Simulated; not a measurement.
# Simulated STM of Pt(111)-(2x1)-Pb surface alloy, part 2 of 3

Wanted: filled- and empty-state images of Pt(111)-(2x1)-Pb surface alloy.

Plane-wave DFT, PBE-D3(BJ), built-in PAW (the session's first sound run).

So far, work function, upper face (eV): step 2 (relaxing the slab) 3.68.

## 3. Images and spectra

This step: plane-wave DFT, PBE-D3(BJ), built-in PAW; Tersoff-Hamann images.

In the Tersoff-Hamann model the current follows the density of the states between the Fermi level and the bias, at the tip's place. That density is a faint tail, so the mesh is dense, empty bands are added and converged tightly, and narrow windows give the spectrum.

File input.yaml:

```yaml
crystal:
  lattice:
    - [5.5437171645, 0.0, 0.0]
    - [1.3859292911, 2.4004999479, 0.0]
    - [0.0, 0.0, 24.2496391657]
  atoms:
    - { symbol: Pt, position: [0.0, 0.0, 0.3505206796] }
    - { symbol: Pt, position: [0.5, 0.0, 0.3505206796] }
    - { symbol: Pt, position: [0.16666667, 0.33333333, 0.4438504417] }
    - { symbol: Pt, position: [0.66666667, 0.33333333, 0.4438504417] }
    - { symbol: Pt, position: [0.3367695282, 0.6631429365, 0.5413797471] }
    - { symbol: Pt, position: [0.828273586, 0.6725224286, 0.5359133026] }
    - { symbol: Pt, position: [-0.0346714634, 0.0364840366, 0.6276765044] }
    - { symbol: Pb, position: [0.4666997402, 0.0344612043, 0.6632928429] }
kpoints:
  mp_grid: { grid: [12, 24, 1] }
hamiltonian:
  xc: pbe
  dispersion: d3bj
scf:
  occupations: { method: fermi_dirac, width: 0.05 }
  convergence: { dr2_threshold: 1.0e-09 }
  n_extra_bands: 18
efield:
  axis: 3
  dipole_correction: true
  ramp_position: 0.97
  ramp_width: 0.06
output:
  band_densities:
    - { e_range: [-0.05, 0] }
    - { e_range: [-0.4, 0] }
    - { e_range: [-1.2, 0] }
    - { e_range: [0, 0.05] }
    - { e_range: [0, 0.4] }
    - { e_range: [0, 1.2] }
    - { e_range: [-2.0, -1.8] }
    - { e_range: [-1.8, -1.6] }
    - { e_range: [-1.6, -1.4] }
    - { e_range: [-1.4, -1.2] }
    - { e_range: [-1.2, -1.0] }
    - { e_range: [-1.0, -0.8] }
    - { e_range: [-0.8, -0.6] }
    - { e_range: [-0.6, -0.4] }
    - { e_range: [-0.4, -0.2] }
    - { e_range: [-0.2, 0.0] }
    - { e_range: [0.0, 0.2] }
    - { e_range: [0.2, 0.4] }
    - { e_range: [0.4, 0.6] }
    - { e_range: [0.6, 0.8] }
    - { e_range: [0.8, 1.0] }
    - { e_range: [1.0, 1.2] }
    - { e_range: [1.2, 1.4] }
    - { e_range: [1.4, 1.6] }
    - { e_range: [1.6, 1.8] }
    - { e_range: [1.8, 2.0] }
  band_residual_tolerance: 0.0001
  dos: { projected: true, e_range: [-5, 4] }
  write_potential: true
  write_density: true
  volumetric_format: npy
```

Launch:

```sh
dft run input.yaml --threads 4 --pin off --max-ram 6144MiB --backend cpu --events-out ev --progress --plain --runs-dir out
```

Numbers of over 12 decimals in the logs are rounded to 6 here.

The program printed:

```text
[...]
Crystal: 8 atoms, lattice volume = 322.707 Å³
Basis set: ecut = 420 eV, 6341 PW (Γ)
Bands: 88, of which v1, the nominal top of the filled ones, is band 70 counted from 1 (69 counted from 0)
Symmetry: 1 space group operations
[...]
k-points: 146 of 288 (time reversal used)
[...]
SCF iter   1: F=—  HF=-99570.153818 eV  |F-HF|=—  |Δ(HF+E_count)|=         —  Δρ=6.52e-3  dr2=1.09e0  ethr=1.77e-3  p=0.107 e·Å  D=5.99e-2 V/Å  ΔV_dip=-1.45 eV  dr2_dipole=3.27e-1  V_vac-E_F(+/−)=3.80/5.26 eV  ⟨swp⟩=7.9  Hψ=58653  notcnv=0  defer=691
[...]
SCF iter  13: F=-99570.137797 eV  HF=-99570.137797 eV  |F-HF|=1.89e-10  |Δ(HF+E_count)|=  3.06e-10  Δρ=2.69e-7  dr2=4.93e-10  ethr=1.00e-12  p=0.150 e·Å  D=8.39e-2 V/Å  ΔV_dip=-2.03 eV  dr2_dipole=5.84e-15  V_vac-E_F(+/−)=3.65/5.69 eV  ⟨swp⟩=17.8  Hψ=55753  notcnv=0
SCF 1 converged in 13 iterations: F = -99570.137797 eV  dr2 = 4.93e-10
[...]
SCF converged after 13 iterations
Free energy (F): -99570.137797 eV
[...]
Internal energy: -99570.043949 eV  (E = F + TS)
E sigma→0 (E₀):  -99570.090873 eV
Entropy (-TS):   -0.093847 eV (-11.731 meV/atom)
Fermi energy:    5.893077 eV
Dipole field:    D = 0.083857 V/Å  (p = 0.149551 e·Å, saw-weighted, corrected)
Work function:   Φ+ = 3.6527 eV   Φ− = 5.6862 eV
[...]
--- Band table (eV; the first three rows and the last of 146) ---
  k-point 0: bands = [... 66 lower, 5.6967, 5.7278, 5.8713, 5.8734, 6.0688, 6.0757, 6.2331, 6.4837, ... 14 higher]
  k-point 1: bands = [... 66 lower, 5.4436, 5.6644, 5.7271, 5.7910, 6.1021, 6.2112, 6.3480, 6.3759, ... 14 higher]
  k-point 2: bands = [... 66 lower, 5.3080, 5.4289, 5.6251, 5.7271, 5.8024, 6.1088, 6.2939, 6.8730, ... 14 higher]
  k-point 145: bands = [... 66 lower, 5.7191, 6.0720, 6.1327, 6.3312, 7.7269, 8.0189, 8.2765, 8.6941, ... 14 higher]
--- Band densities, each state counted as filled ---
  window                                       electrons  max residual (eV)  cut levels
  e_range: [-0.05, 0]                           0.513889             4.3e-6           0
  e_range: [-0.4, 0]                            4.881944             4.3e-6           0
  e_range: [-1.2, 0]                           12.875000             4.3e-6           0
  e_range: [0, 0.05]                            0.680556             9.9e-6           0
  e_range: [0, 0.4]                             3.750000             2.6e-5           0
  e_range: [0, 1.2]                             6.236111             4.9e-5           0
  e_range: [-2, -1.8]                           2.354167             2.7e-6           0
  e_range: [-1.8, -1.6]                         2.701389             2.7e-6           0
  e_range: [-1.6, -1.4]                         2.229167             3.0e-6           0
  e_range: [-1.4, -1.2]                         2.277778             2.9e-6           0
  e_range: [-1.2, -1]                           1.875000             2.7e-6           0
  e_range: [-1, -0.8]                           1.972222             3.0e-6           0
  e_range: [-0.8, -0.6]                         2.173611             3.1e-6           0
  e_range: [-0.6, -0.4]                         1.972222             3.1e-6           0
  e_range: [-0.4, -0.2]                         2.645833             3.1e-6           0
  e_range: [-0.2, 0]                            2.236111             4.3e-6           0
  e_range: [0, 0.2]                             2.277778             2.1e-5           0
  e_range: [0.2, 0.4]                           1.472222             2.6e-5           0
  e_range: [0.4, 0.6]                           0.923611             4.4e-5           0
  e_range: [0.6, 0.8]                           0.541667             2.6e-5           0
  e_range: [0.8, 1]                             0.555556             4.9e-5           0
  e_range: [1, 1.2]                             0.465278             4.7e-5           0
  e_range: [1.2, 1.4]                           0.708333             4.5e-5           0
  e_range: [1.4, 1.6]                           0.576389             4.2e-5           0
  e_range: [1.6, 1.8]                           0.520833             4.4e-5           0
  e_range: [1.8, 2]                             0.409722             3.3e-5           0
```

The job ended after 3.4 min (4 threads of Arm Neoverse V1, shared host; peak memory 3.9 GiB; 13 min of CPU time).

Numbers from this step:

| Quantity | Value |
| --- | --- |
| energy at zero smearing | -99570.0909 eV |
| work function, upper face | 3.653 eV |
| work function, lower face | 5.686 eV |
| dipole along the normal | 0.1496 e·Å |
| decay constant at -0.05 V | 1.092 Å⁻¹ |
| decay constant at -0.4 V | 1.116 Å⁻¹ |
| decay constant at -1.2 V | 1.156 Å⁻¹ |
| decay constant at +0.05 V | 1.068 Å⁻¹ |
| decay constant at +0.4 V | 1.043 Å⁻¹ |
| decay constant at +1.2 V | 0.9737 Å⁻¹ |
| step between the vacuum levels | -2.034 eV |

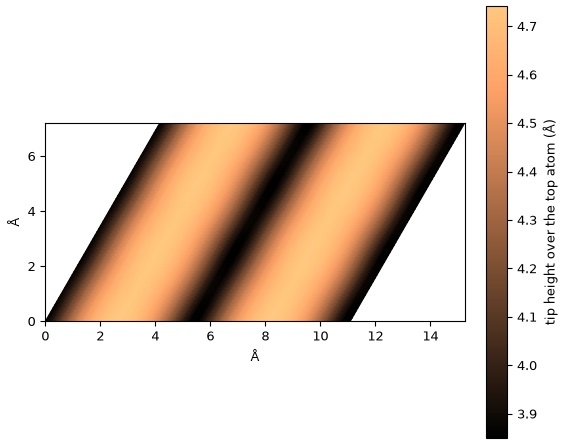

Tip height over the top atom over a1 and a2. Constant current at the density 6.342e-07 e/Å^3, sample bias +0.05 V. The cell is repeated, with its origin at the lower left corner.

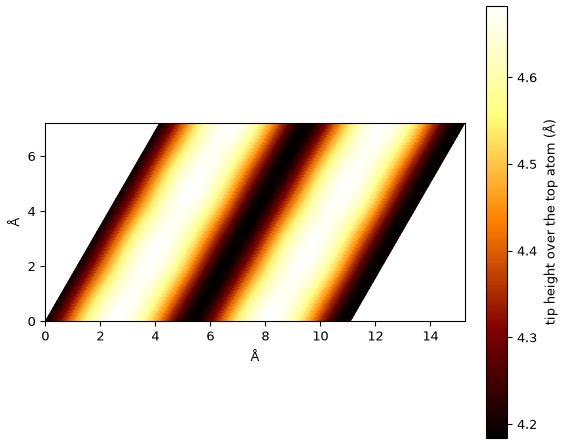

Tip height over the top atom over a1 and a2. Constant current at the density 3.312e-05 e/Å^3, sample bias +1.2 V. The cell is repeated, with its origin at the lower left corner.

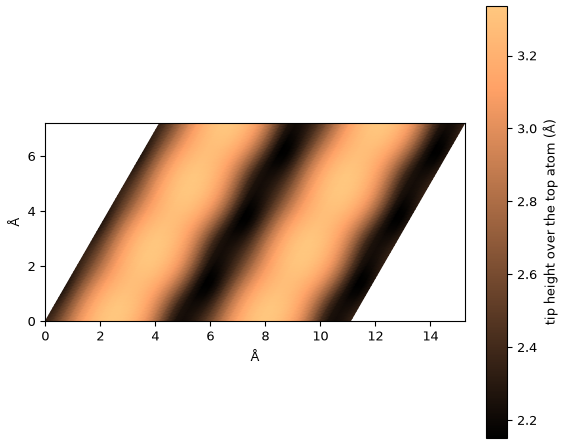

Tip height over the top atom over a1 and a2. Constant current at the density 1.687e-05 e/Å^3, sample bias -0.05 V. The cell is repeated, with its origin at the lower left corner.

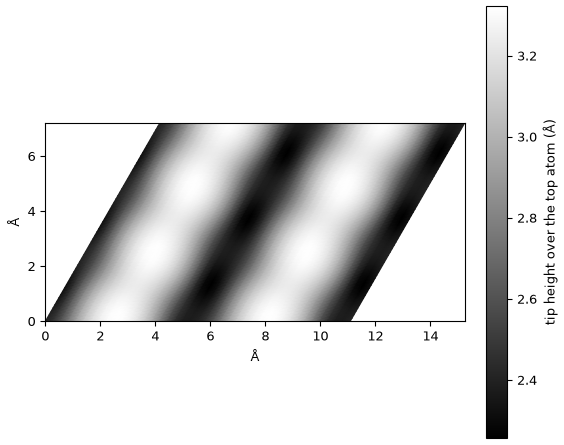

Tip height over the top atom over a1 and a2. Constant current at the density 1.023e-04 e/Å^3, sample bias -0.4 V. The cell is repeated, with its origin at the lower left corner.

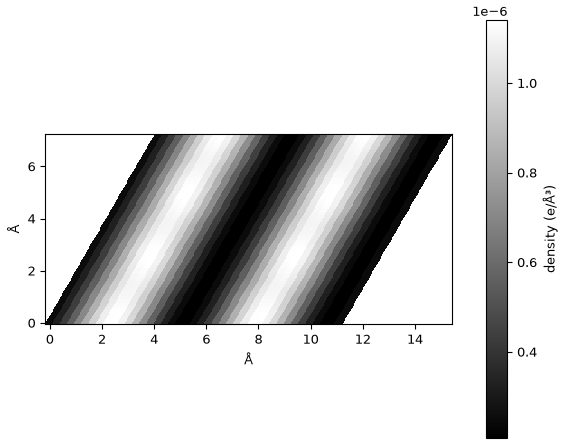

Density over a1 and a2. Constant height 4.5 Å over the top atom, sample bias -0.05 V. The cell is repeated, with its origin at the lower left corner.

The local density of states 4 A over the top atom by energy, zero at the Fermi level; values in e/(Å³ eV):

```
energy (eV)  mean over the cell  over Pb (atom 8)  over Pt (atom 7)
      -1.90              1.1e-5            1.5e-5            7.7e-6
      -1.70              1.4e-5            1.8e-5            1.1e-5
      -1.50              1.2e-5            1.2e-5            1.2e-5
      -1.30              1.1e-5            1.3e-5            8.7e-6
      -1.10              1.2e-5            1.6e-5            8.5e-6
      -0.90              1.7e-5            2.4e-5            1.2e-5
      -0.70              2.5e-5            4.5e-5            8.1e-6
      -0.50              2.5e-5            4.2e-5            1.1e-5
      -0.30              3.1e-5            5.6e-5            1.2e-5
      -0.10              2.5e-5            4.4e-5            9.2e-6
      -0.03              3.9e-5            7.0e-5            1.3e-5
       0.03              3.7e-5            6.9e-5            9.9e-6
       0.10              4.7e-5            8.1e-5            1.8e-5
       0.30              7.1e-5            1.2e-4            3.1e-5
       0.50              6.8e-5            1.0e-4            3.8e-5
       0.70              6.2e-5            9.2e-5            3.6e-5
       0.90              1.1e-4            1.8e-4            6.1e-5
       1.10              8.0e-5            1.2e-4            4.8e-5
       1.30              2.5e-4            3.7e-4            1.5e-4
       1.50              3.3e-4            4.4e-4            2.3e-4
       1.70              4.7e-4            5.9e-4            3.7e-4
       1.90              4.0e-4            4.8e-4            3.1e-4
```

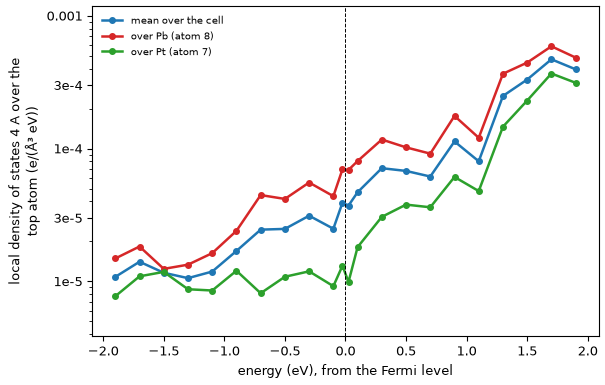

Local density of states 4 A over the top atom against energy.

States from 0 to 1.2 eV. Planar mean of the window's density against height over the top atom:

```
height over the top atom (Å)  planar mean of the window's density (e/Å³)
                        1.50                                     0.00901
                        1.75                                     0.00601
                        2.00                                     0.00389
                        2.25                                     0.00247
                        2.50                                     0.00156
                        2.75                                      9.7e-4
                        3.00                                      6.1e-4
                        3.25                                      3.8e-4
                        3.50                                      2.3e-4
                        3.75                                      1.4e-4
                        4.00                                      8.8e-5
                        4.25                                      5.4e-5
                        4.50                                      3.3e-5
                        4.75                                      2.0e-5
                        5.00                                      1.2e-5
                        5.25                                      7.6e-6
                        5.50                                      4.7e-6
                        5.75                                      2.9e-6
                        6.00                                      1.8e-6
                        6.25                                      1.1e-6
                        6.50                                      6.8e-7
                        6.75                                      4.2e-7
```

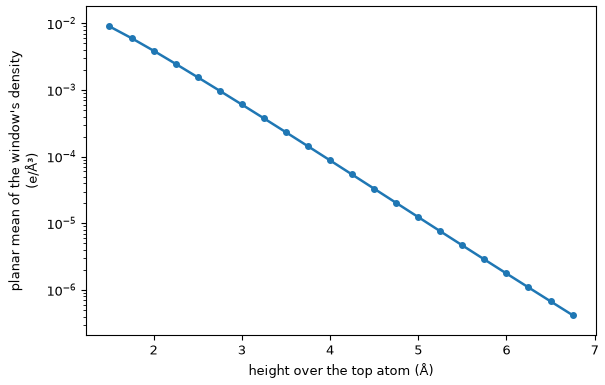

Planar mean of the window's density against height over the top atom.

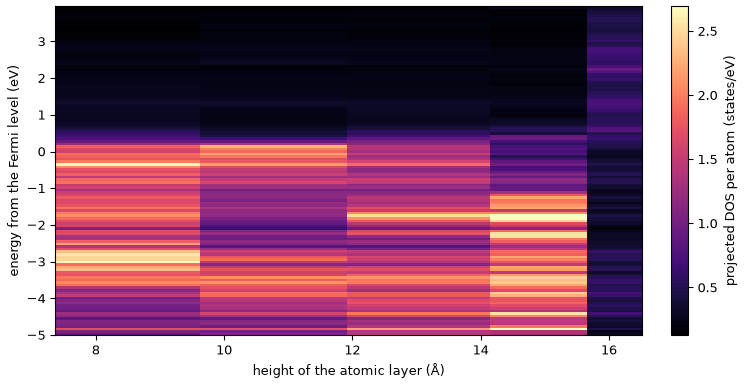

Projected DOS per atom over height of the atomic layer and energy from the Fermi level. Layers: Pt2 Pt2 Pt2 Pt Pb from below.

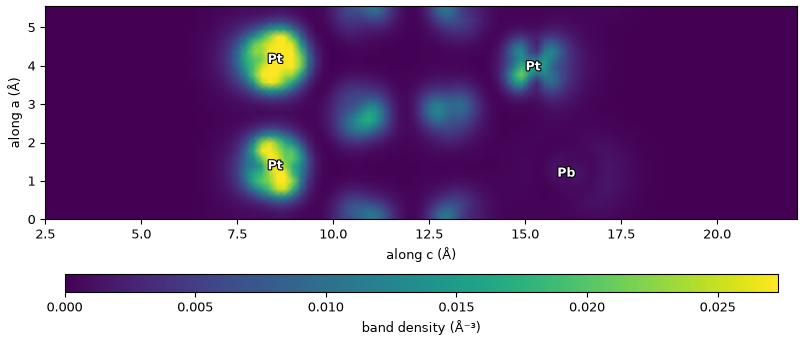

Band density in the ca plane at fractional y = 0.000, with atoms of Pt and Pb within 0.2 Å of it. The map starts off the cell's origin, so that atoms lie inside it. The far vacuum is left out of the map.

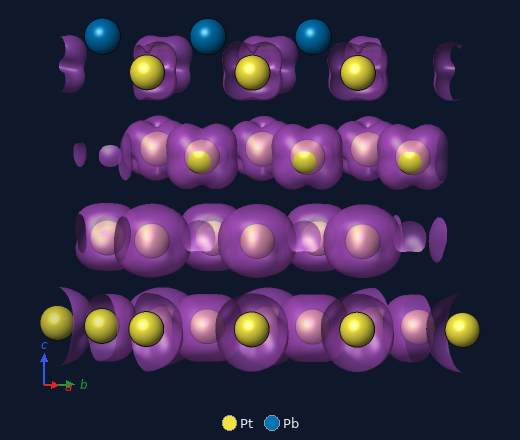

Surface of band density = 0.0066 Å⁻³, which holds about 70 % of the integral of its size. 1×3×1 cells are drawn.

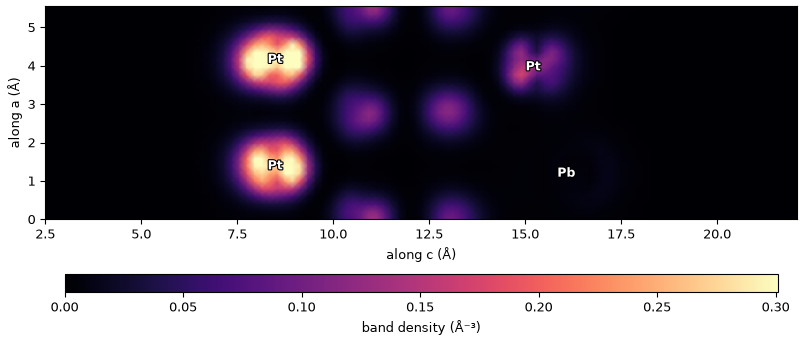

Band density in the ca plane at fractional y = 0.000, with atoms of Pt and Pb within 0.2 Å of it. The map starts off the cell's origin, so that atoms lie inside it. The far vacuum is left out of the map.

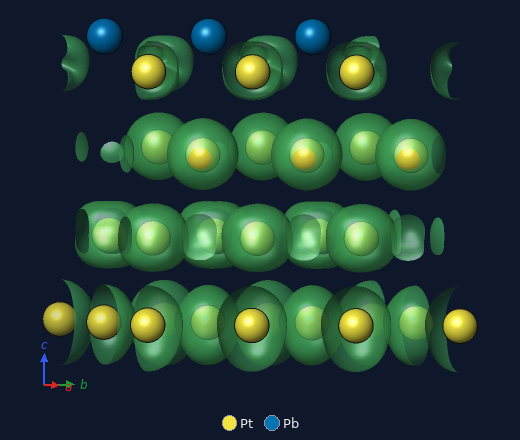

Surface of band density = 0.062 Å⁻³, which holds about 70 % of the integral of its size. 1×3×1 cells are drawn.

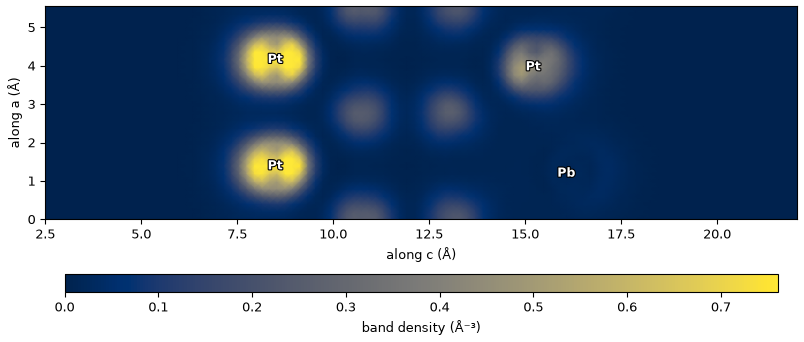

Band density in the ca plane at fractional y = 0.000, with atoms of Pt and Pb within 0.2 Å of it. The map starts off the cell's origin, so that atoms lie inside it. The far vacuum is left out of the map.

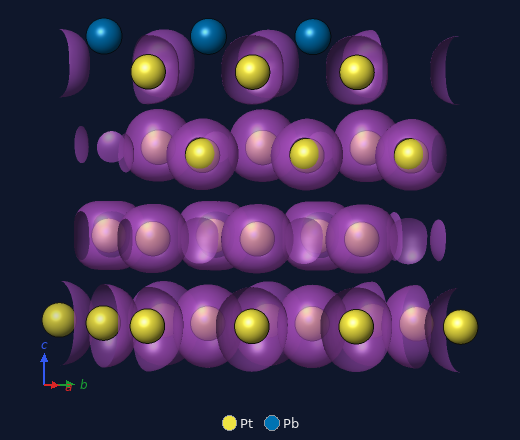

Surface of band density = 0.14 Å⁻³, which holds about 70 % of the integral of its size. 1×3×1 cells are drawn.

By hand: a state at energy E under a flat barrier decays with κ = 0.512 √(barrier in eV) Å⁻¹. For the window at +0.05 V the mean barrier is 3.65 − (+0.03) = 3.63 eV, so κ = 0.98 Å⁻¹ for states at the zone centre; the fit gives 1.07 Å⁻¹. It is larger, as for states with momentum along the surface, which decay faster.

Over the biases and setpoints the corrugation runs from 0.50 to 1.5 Å.

## 4. The same run with other settings

A run with a changed input: it repeats the earlier run that gave the images with kpoints.mp_grid.grid from [12, 24, 1] to [3, 6, 1]; its output block differs too.

input.yaml, the sections that differ from step 3:

```yaml
kpoints:
  mp_grid: { grid: [3, 6, 1] }
output:
  band_densities: [{ e_range: [-0.4, 0] }, { e_range: [0, 0.4] }]
  write_potential: true
  write_density: true
  volumetric_format: npy
# crystal, hamiltonian, scf, efield: as in step 3
```

The program printed:

```text
[...]
Crystal: 8 atoms, lattice volume = 322.707 Å³
Basis set: ecut = 420 eV, 6341 PW (Γ)
Bands: 88, of which v1, the nominal top of the filled ones, is band 70 counted from 1 (69 counted from 0)
Symmetry: 1 space group operations
[...]
k-points: 10 of 18 (time reversal used)
[...]
SCF iter   1: F=—  HF=-99570.396006 eV  |F-HF|=—  |Δ(HF+E_count)|=         —  Δρ=8.04e-3  dr2=2.01e0  ethr=1.77e-3  p=0.107 e·Å  D=5.99e-2 V/Å  ΔV_dip=-1.45 eV  dr2_dipole=6.76e-1  V_vac-E_F(+/−)=3.84/5.29 eV  ⟨swp⟩=7.8  Hψ=3999  notcnv=0  defer=44
[...]
SCF iter  15: F=-99570.345217 eV  HF=-99570.345217 eV  |F-HF|=4.07e-10  |Δ(HF+E_count)|=  4.80e-10  Δρ=2.26e-7  dr2=3.16e-10  ethr=1.00e-12  p=0.143 e·Å  D=8.01e-2 V/Å  ΔV_dip=-1.94 eV  dr2_dipole=2.29e-11  V_vac-E_F(+/−)=3.71/5.65 eV  ⟨swp⟩=14.4  Hψ=3258  notcnv=0
SCF 1 converged in 15 iterations: F = -99570.345217 eV  dr2 = 3.16e-10
[...]
SCF converged after 15 iterations
Free energy (F): -99570.345217 eV
[...]
Internal energy: -99570.253790 eV  (E = F + TS)
E sigma→0 (E₀):  -99570.299503 eV
Entropy (-TS):   -0.091426 eV (-11.428 meV/atom)
Fermi energy:    5.880425 eV
Dipole field:    D = 0.080067 V/Å  (p = 0.142790 e·Å, saw-weighted, corrected)
Work function:   Φ+ = 3.7095 eV   Φ− = 5.6511 eV
[...]
--- Band table (eV; the first three rows and the last of 10) ---
  k-point 0: bands = [... 66 lower, 5.7114, 5.7608, 5.8655, 5.8773, 6.0416, 6.0710, 6.2080, 6.6469, ... 14 higher]
  k-point 1: bands = [... 66 lower, 4.8855, 5.0506, 5.4009, 5.7907, 5.9375, 6.1263, 6.2876, 7.6974, ... 14 higher]
  k-point 2: bands = [... 66 lower, 5.2544, 5.5108, 5.5502, 5.8795, 6.0782, 6.4392, 7.0215, 7.8237, ... 14 higher]
  k-point 9: bands = [... 66 lower, 5.0253, 5.2739, 5.4441, 5.4713, 5.5446, 5.5759, 5.6973, 6.0017, ... 14 higher]
--- Band densities, each state counted as filled ---
  window                                       electrons  max residual (eV)  cut levels
  e_range: [-0.4, 0]                            5.333333             4.3e-6           0
  e_range: [0, 0.4]                             3.333333             1.6e-5           0
```

It took 14 s on 4 threads; peak memory 0.98 GiB.

```
                                    quantity  this run  earlier run  difference
              work function, upper face (eV)     3.710        3.653       0.057
              work function, lower face (eV)     5.651        5.686      -0.035
               dipole along the normal (e·Å)    0.1428       0.1496     -0.0068
              decay constant at -0.4 V (Å⁻¹)     1.130        1.116       0.015
corrugation at -0.4 V, setpoint from 3 Å (Å)     1.456        1.067        0.39
              decay constant at +0.4 V (Å⁻¹)     1.021        1.043      -0.022
corrugation at +0.4 V, setpoint from 3 Å (Å)    0.7954        1.021       -0.23
```

What moves beyond 0.01 in its unit (for the dipole 0.5 % and 5e-5 e·Å, for corrugations under 0.1 Å a tenth of their size): corrugation at -0.4 V, setpoint from 3 Å (+0.389 Å), corrugation at +0.4 V, setpoint from 3 Å (-0.225 Å), dipole along the normal (-0.00676 e·Å), work function, upper face (+0.0568 eV) and work function, lower face (-0.0351 eV), among others.

The change shows in the results, which are not taken further.

(Continued in part 3 of 3.)

[Logs are printed without paths, hosts, clocks, repeated set-up lines and the standing remarks that a program may print on its own settings, such as how far it seeks lower states.]

[Hosts, paths, dates, database ids (printed as entryN), source tags and the programs' standing remarks are cut or masked in the printed files.]
